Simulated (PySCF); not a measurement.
**CH7B2NO (SMILES BNBOC): density, localisation and related maps**

```yaml
atoms:
  - { symbol: B, position_ang: [2.5800, 0.2043, -0.3370] }
  - { symbol: N, position_ang: [1.3194, -0.3840, -0.2041] }
  - { symbol: B, position_ang: [0.0498, 0.2334, 0.0144] }
  - { symbol: O, position_ang: [-1.0028, -0.6030, 0.0960] }
  - { symbol: C, position_ang: [-2.3239, -0.1668, 0.2966] }
  - { symbol: H, position_ang: [3.5180, -0.4769, -0.5124] }
  - { symbol: H, position_ang: [2.6685, 1.3691, -0.2700] }
  - { symbol: H, position_ang: [1.2655, -1.3926, -0.2671] }
  - { symbol: H, position_ang: [-0.0412, 1.4018, 0.1157] }
  - { symbol: H, position_ang: [-2.6979, 0.3510, -0.5911] }
  - { symbol: H, position_ang: [-2.9397, -1.0483, 0.4818] }
  - { symbol: H, position_ang: [-2.3945, 0.5113, 1.1512] }
```

Geometry: GFN2-xTB.

All numbers below come from PBE0/pcSseg-1, SCF density, gas phase, non-relativistic in PySCF 2.14.0.

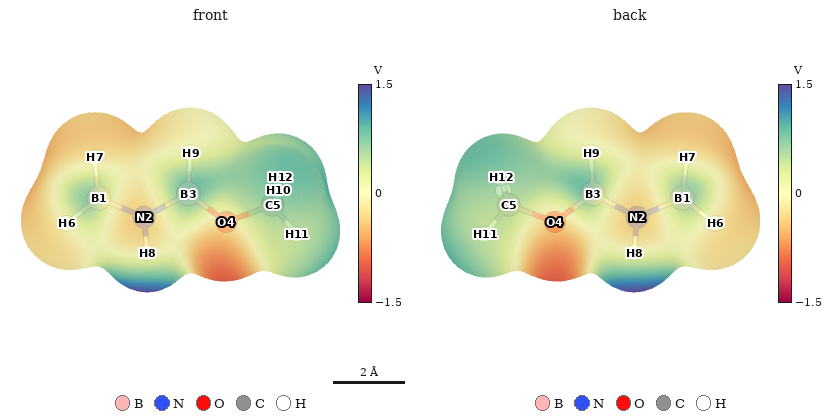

Figure 1. The electrostatic potential painted on the density surface at 0.002 e/bohr³, seen from the front and from behind; the colour scale runs from red (negative) to blue (positive).

Where is the surface potential most negative and most positive?

The most negative region (about −1.0 V, or −23 kcal/mol for a unit charge) lies over O4, the most positive (about +1.5 V, or +35 kcal/mol for a unit charge) over H8.

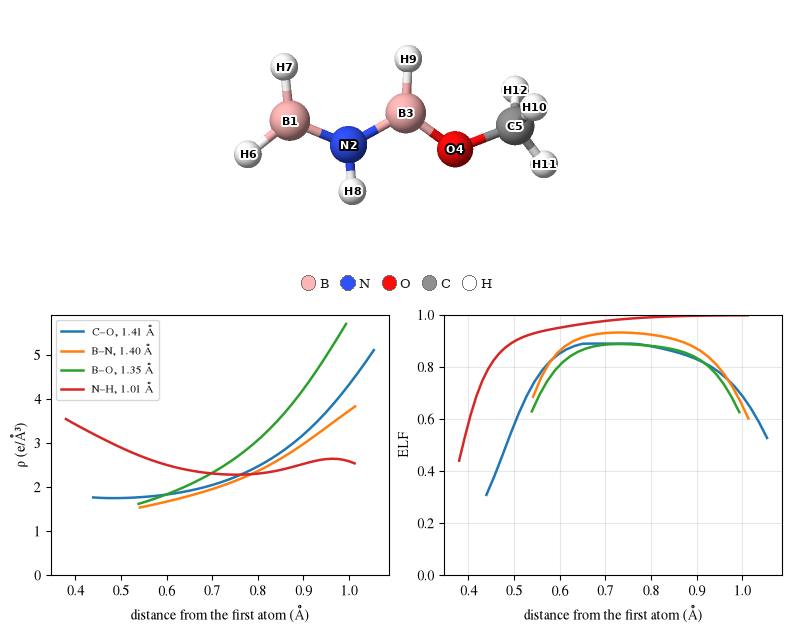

Figure 2. Electron density and electron localisation function along straight lines between neighbouring atoms. The curves leave out the atomic cores. The structure is drawn too.

What can be read from the curves?

C–O (1.41 Å): the density is about 2.1 e/Å³ at the midpoint, with its minimum of 1.7 e/Å³ about 0.5 Å from C; the ELF peaks at about 0.90 between the atoms; a shared but strongly polarised pair.
B–N (1.40 Å): ρ at the midpoint is about 1.9 e/Å³; the ELF peaks at about 0.95 between the atoms, as expected for a short, strongly polar bond.
B–O (1.35 Å): ρ at the midpoint is about 2.2 e/Å³; the ELF peaks at about 0.90 between the atoms; a short, strongly polar bond.
N–H (1.01 Å): ρ is about 2.9 e/Å³ halfway; the ELF climbs to about 1 towards the hydrogen, as it does in any bond to H: an ordinary covalent bond to hydrogen.

Run time: the PBE0/pcSseg-1 NMR shielding run behind this (12 atoms in its input) took 20 s of wall time on one thread of Intel Xeon Platinum 8488C, with a peak memory of 0.53 GiB. The host was shared, so the time is rough.
